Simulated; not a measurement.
The input:

```
crystal:
  lattice:
    - [4.363147, 0.015367, 0.015391]
    - [2.194882, 3.79565, 0.030595]
    - [0.064038, 0.110021, 17.959307]
  atoms:
    - { symbol: Sb, position: [0.400519, 0.946138, 0.054865] }
    - { symbol: Mg, position: [0.05456, 0.614343, 0.157844] }
    - { symbol: Cu, position: [0.720165, 0.200871, 0.098574] }
    - { symbol: Ca, position: [0.261622, 0.283493, 0.360328] }
    - { symbol: Ca, position: [0.561021, 0.649152, 0.548432] }
    - { symbol: Ca, position: [0.90389, 0.010732, 0.747079] }
    - { symbol: Ca, position: [0.252587, 0.26621, 0.93622] }
    - { symbol: Se, position: [0.55969, 0.602648, 0.270284] }
    - { symbol: Se, position: [0.93452, 0.986107, 0.458926] }
    - { symbol: Se, position: [0.284211, 0.263929, 0.646752] }
    - { symbol: Se, position: [0.597211, 0.649375, 0.83442] }
kpoints:
  mp_grid: { grid: [5, 5, 1], shift: [0.0, 0.5, 0.0] }
magnetization:
  spin_polarized: true
scf:
  occupations: { method: methfessel_paxton, width: 0.0177 }
  lower_state_search: "off"
  max_iter: 200
hamiltonian:
  pseudopotentials: { kind: paw }
  xc: r2scan
basis:
  ecutwfc: 500
  fft_grid_basis: typed
output:
  forces: true
  stress: true
  eigenvalues: true
  populations: true
  elf: true
  write_potential: true
  volumetric_format: npy
  dos:
    e_range: [-12, 8]
    de: 0.05
    projected: { site_lists: { Ca: [Ca], Cu: [Cu], Mg: [Mg], Sb: [Sb], Se: [Se] } }
    method: { smearing: { sigma: 0.1, scheme: gaussian } }
checkpoint:
  read: saved_state
```

Launched with:
```bash
dft run input.yaml --threads 2 --pin off --max-ram 5120MiB --backend cpu --events-out ev --progress --plain --runs-dir out
```

Predict the main features of the density of states.

There is a gap; over the k points computed it is 0.81 eV. By projected weight, the top eV of the valence band is Se 4p (55 %) and Sb 5p (35 %). The upper group of valence states starts about 5.5 eV under the valence-band top, with a gap beneath it; it holds about 40 electrons a cell. Over the range shown, the centre of the Cu 3d weight lies 3.0 eV below the valence-band top, and the shell is essentially full.

The atoms aren't at rest in this cell (largest force 6.7 eV/Å), so the relaxed material can differ. The run started without moments. Spin-orbit coupling is left out, which matters for Sb.

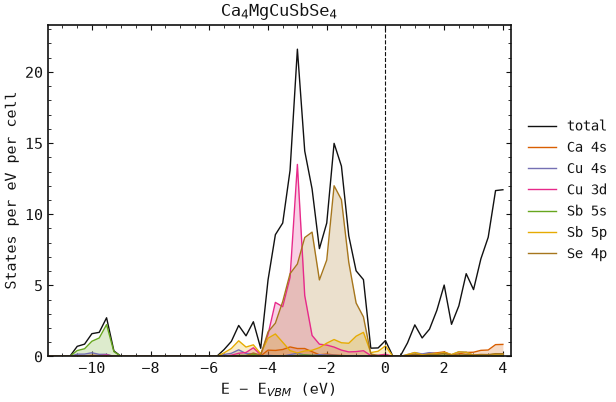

Density of states. Energies are counted from the top of the valence band. The partial curves are projected on Löwdin-orthogonalised atomic shells; they sum to less than the total at higher energies, where shells without a projector contribute.

The run behind this (11 atoms in its input) took 28 s (wall time) on 2 threads (processor not recorded). The program was a development build.
